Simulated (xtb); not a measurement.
Run report: CH$_{3}$BrCl$_{2}$Si, property calculation

CH$_{3}$BrCl$_{2}$Si, SMILES Cl[SiH2]C(Cl)Br, computed with GFN2-xTB (xtb 6.7.1 later snapshot).

The geometry comes from this level: GFN2-xTB.

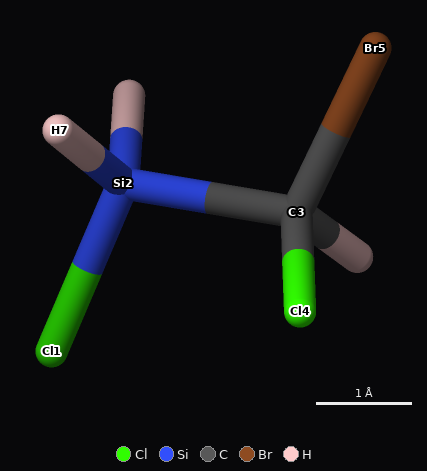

Figure 1. The input geometry (stick view, seen at a tilt; atoms are numbered from 1 in the order of the input).

## The input (geom.xyz)
```
8

Cl    -1.491670    -1.186670     1.599600
Si     0.142000    -0.229430     0.966250
C     -0.189830     0.311640    -0.854050
Cl    -0.386280    -1.123070    -1.894250
Br     1.319080     1.398260    -1.460710
H      0.370720     0.996600     1.722800
H      1.305260    -1.103020     0.921350
H     -1.069290     0.935700    -1.000990
```

Machine: 1 thread of Arm Neoverse N1, 60 GiB of memory available, shared host.

Command:
```bash
xtb geom.xyz --esp --gfn2 --parallel 1 > run.log
```

## Log
```
* xtb version 6.7.1
   ID    Z sym.   atoms
    1   17 Cl     1, 4
    2   14 Si     2
    3    6 C      3
    4   35 Br     5
    5    1 H      6-8

           -------------------------------------------------
          |                Calculation Setup                |
           -------------------------------------------------

          program call               : xtb geom.xyz --esp --gfn2 --parallel 1
          coordinate file            : geom.xyz
          omp threads                :                     1

           -------------------------------------------------
          |                 G F N 2 - x T B                 |
           -------------------------------------------------

      * Hamiltonian:
        H0-scaling (s, p, d)           1.850000    2.230000    2.230000
        zeta-weighting                 0.500000
      * Dispersion:
        s8                             2.700000
        a1                             0.520000
        a2                             5.000000
        s9                             5.000000
      * Repulsion:
        kExp                           1.500000    1.000000
        rExp                           1.000000
      * Coulomb:
        alpha                          2.000000
        third order                    shell-resolved
        anisotropic                    true
        a3                             3.000000
        a5                             4.000000
        cn-shift                       1.200000
        cn-exp                         4.000000
        max-rad                        5.000000

          ...................................................
          :                      SETUP                      :
          :.................................................:
          :  # basis functions                  47          :
          :  # atomic orbitals                  43          :
          :  # shells                           17          :
          :  # electrons                        32          :
          :  max. iterations                   250          :
          :  Hamiltonian                  GFN2-xTB          :
          :  restarted?                      false          :
          :  GBSA solvation                  false          :
          :  PC potential                    false          :
          :  electronic temp.          300.0000000     K    :
          :  accuracy                    1.0000000          :
          :  -> integral cutoff          0.2500000E+02      :
          :  -> integral neglect         0.1000000E-07      :
          :  -> SCF convergence          0.1000000E-05 Eh   :
          :  -> wf. convergence          0.1000000E-03 e    :
          :  Broyden damping             0.4000000          :
          :  net charge                          0          :
          :  unpaired electrons                  0          :
          ...................................................

 iter      E             dE          RMSdq      gap      omega  full diag
   1    -18.5625338 -0.185625E+02  0.833E+00    4.72       0.0  T
   2    -18.6671382 -0.104604E+00  0.572E+00    4.22       1.0  T
   3    -18.6776979 -0.105597E-01  0.317E+00    4.49       1.0  T
   4    -18.6813308 -0.363292E-02  0.154E+00    4.32       1.0  T
   5    -18.6813294  0.141588E-05  0.600E-01    4.37       1.0  T
   6    -18.6821447 -0.815278E-03  0.294E-01    4.34       1.0  T
   7    -18.6821459 -0.125083E-05  0.278E-01    4.33       1.0  T
   8    -18.6823240 -0.178027E-03  0.148E-01    4.33       1.0  T
   9    -18.6823786 -0.546303E-04  0.692E-02    4.33       1.0  T
  10    -18.6823931 -0.144695E-04  0.269E-02    4.33       1.3  T
  11    -18.6823952 -0.214221E-05  0.164E-02    4.33       2.2  T
  12    -18.6823960 -0.800881E-06  0.822E-03    4.33       4.3  T
  13    -18.6823961 -0.506635E-07  0.379E-03    4.33       9.3  T
  14    -18.6823961 -0.355535E-07  0.182E-03    4.33      19.5  T
  15    -18.6823961 -0.360547E-08  0.891E-04    4.33      39.7  T
  16    -18.6823961 -0.139980E-08  0.346E-04    4.33     102.2  T

   *** convergence criteria satisfied after 16 iterations ***

         #    Occupation            Energy/Eh            Energy/eV
      -------------------------------------------------------------
         1        2.0000           -1.0844062             -29.5082
       ...           ...                  ...                  ...
        10        2.0000           -0.4877468             -13.2723
        11        2.0000           -0.4638440             -12.6218
        12        2.0000           -0.4574948             -12.4491
        13        2.0000           -0.4399674             -11.9721
        14        2.0000           -0.4350056             -11.8371
        15        2.0000           -0.4234523             -11.5227
        16        2.0000           -0.4118436             -11.2068 (HOMO)
        17                         -0.2527612              -6.8780 (LUMO)
        18                         -0.2221413              -6.0448
        19                         -0.2185069              -5.9459
        20                         -0.1994282              -5.4267
        21                         -0.1642816              -4.4703
       ...                                ...                  ...
        43                          0.7667768              20.8651
      -------------------------------------------------------------
                  HL-Gap            0.1590824 Eh            4.3289 eV
             Fermi-level           -0.3323024 Eh           -9.0424 eV

 SCC (total)                   0 d,  0 h,  0 min,  0.015 sec
 SCC setup                      ...        0 min,  0.000 sec (  0.696%)
 Dispersion                     ...        0 min,  0.000 sec (  0.318%)
 classical contributions        ...        0 min,  0.000 sec (  0.058%)
 integral evaluation            ...        0 min,  0.002 sec ( 11.996%)
 iterations                     ...        0 min,  0.010 sec ( 64.024%)
 molecular gradient             ...        0 min,  0.003 sec ( 21.856%)
 printout                       ...        0 min,  0.000 sec (  0.754%)

         :::::::::::::::::::::::::::::::::::::::::::::::::::::
         ::                     SUMMARY                     ::
         :::::::::::::::::::::::::::::::::::::::::::::::::::::
         :: total energy             -18.619864688851 Eh    ::
         :: gradient norm              0.000149556681 Eh/a0 ::
         :: HOMO-LUMO gap              4.328851694554 eV    ::
         ::.................................................::
         :: SCC energy               -18.682390503480 Eh    ::
         :: -> isotropic ES            0.028042044957 Eh    ::
         :: -> anisotropic ES         -0.001644996931 Eh    ::
         :: -> anisotropic XC         -0.004459874929 Eh    ::
         :: -> dispersion             -0.007752707201 Eh    ::
         :: repulsion energy           0.062525814629 Eh    ::
         :: add. restraining           0.000000000000 Eh    ::
         :: total charge              -0.000000000000 e     ::
         :::::::::::::::::::::::::::::::::::::::::::::::::::::

           -------------------------------------------------
          |                Property Printout                |
           -------------------------------------------------

    * Orbital Energies and Occupations

         #    Occupation            Energy/Eh            Energy/eV
      -------------------------------------------------------------
         1        2.0000           -1.0844062             -29.5082
       ...           ...                  ...                  ...
         4        2.0000           -0.7589907             -20.6532
         5        2.0000           -0.6127626             -16.6741
         6        2.0000           -0.5380523             -14.6411
         7        2.0000           -0.5225212             -14.2185
         8        2.0000           -0.4985570             -13.5664
         9        2.0000           -0.4895266             -13.3207
        10        2.0000           -0.4877468             -13.2723
        11        2.0000           -0.4638440             -12.6218
        12        2.0000           -0.4574948             -12.4491
        13        2.0000           -0.4399674             -11.9721
        14        2.0000           -0.4350056             -11.8371
        15        2.0000           -0.4234523             -11.5227
        16        2.0000           -0.4118436             -11.2068 (HOMO)
        17                         -0.2527612              -6.8780 (LUMO)
        18                         -0.2221413              -6.0448
        19                         -0.2185069              -5.9459
        20                         -0.1994282              -5.4267
        21                         -0.1642816              -4.4703
        22                         -0.0973987              -2.6504
        23                         -0.0752208              -2.0469
        24                         -0.0364282              -0.9913
        25                         -0.0081164              -0.2209
        26                         -0.0080173              -0.2182
        27                         -0.0047242              -0.1286
       ...                                ...                  ...
        43                          0.7667768              20.8651
      -------------------------------------------------------------
                  HL-Gap            0.1590824 Eh            4.3289 eV
             Fermi-level           -0.3323024 Eh           -9.0424 eV

     #   Z          covCN         q      C6AA      α(0)
     1  17          0.805    -0.174   104.488    15.637
     2  14          3.746     0.506    96.839    18.835
     3   6          3.596     0.012    20.986     6.631
     4  17          1.145    -0.180   104.838    15.665
     5  35          1.252    -0.169   189.732    22.209
     6   1          0.920    -0.032     3.671     2.996
     7   1          0.920    -0.026     3.545     2.944
     8   1          0.927     0.062     2.176     2.307

 Mol. C6AA /au·bohr⁶  :       2884.843867
 Mol. C8AA /au·bohr⁸  :     134116.149326
 Mol. α(0) /au        :         87.225821

Wiberg/Mayer (AO) data.
largest (>0.10) Wiberg bond orders for each atom

 ---------------------------------------------------------------------------
     #   Z sym  total        # sym  WBO       # sym  WBO       # sym  WBO
 ---------------------------------------------------------------------------
     1  17      1.317 --     2      1.200
     2  14      3.796 --     1      1.200     7      0.890     6      0.886
                             3      0.793
     3   6      3.853 --     5      0.994     8      0.984     4      0.979
                             2      0.793
     4  17      1.063 --     3      0.979
     5  35      1.060 --     3      0.994
     6   1      0.999 --     2      0.886
     7   1      0.999 --     2      0.890
     8   1      0.996 --     3      0.984
 ---------------------------------------------------------------------------

Topologies differ in total number of bonds
Writing topology from bond orders to xtbtopo.mol

molecular dipole:
                 x           y           z       tot (Debye)
 q only:        0.122       0.218       1.225
   full:       -0.539      -0.346       0.852       2.708
molecular quadrupole (traceless):
                xx          xy          yy          xz          yz          zz
 q only:        0.819      -4.019       0.236       3.716       0.477      -1.055
  q+dip:       -0.477      -8.823       0.249       7.353       4.558       0.228
   full:       -1.055      -7.581      -0.113       6.963       3.894       1.168

 ESP plotting routine
 writing <xtb_esp.dat> and <xtb_esp_profile.dat>
 generated          295  surface points
 computing CAO density maxtrix ...
 computing primitive pair data ...
 number of prim pairs        8381
         295  points read.
 computing ESP ...
maximum/minimum/av ESP value :    0.063612   -0.044987    0.011761

           -------------------------------------------------
          | TOTAL ENERGY              -18.619864688851 Eh   |
          | GRADIENT NORM               0.000149556681 Eh/α |
          | HOMO-LUMO GAP               4.328851694554 eV   |
           -------------------------------------------------

------------------------------------------------------------------------
------------------------------------------------------------------------
 total:
 *  cpu-time:     0 d,  0 h,  0 min,  1.370 sec
 * ratio c/w:     0.998 speedup
 SCF:
 *  cpu-time:     0 d,  0 h,  0 min,  0.015 sec
 * ratio c/w:     0.998 speedup
```

## Standard error
```
normal termination of xtb
```

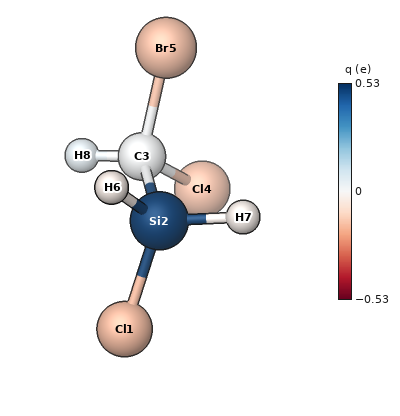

Figure 2. Mulliken charges, as the colour of each atom (ball-and-stick view, seen at an oblique angle; atoms are numbered from 1 in the order of the input). By element: Cl −0.18 to −0.17, Si +0.51, C +0.01, Br −0.17 and H −0.03 to +0.06 e.

## Results in brief

| quantity | value |
| --- | --- |
| outcome | converged |
| electrons treated | 32 |
| total energy | −18.619865 hartree |
| dispersion energy | −0.007753 hartree |
| basis functions | 47 |
| HOMO | −11.21 eV |
| LUMO | −6.88 eV |
| dipole moment | 2.71 D |
| wall time | 1.4 s |
| peak memory | 0.073 GiB |
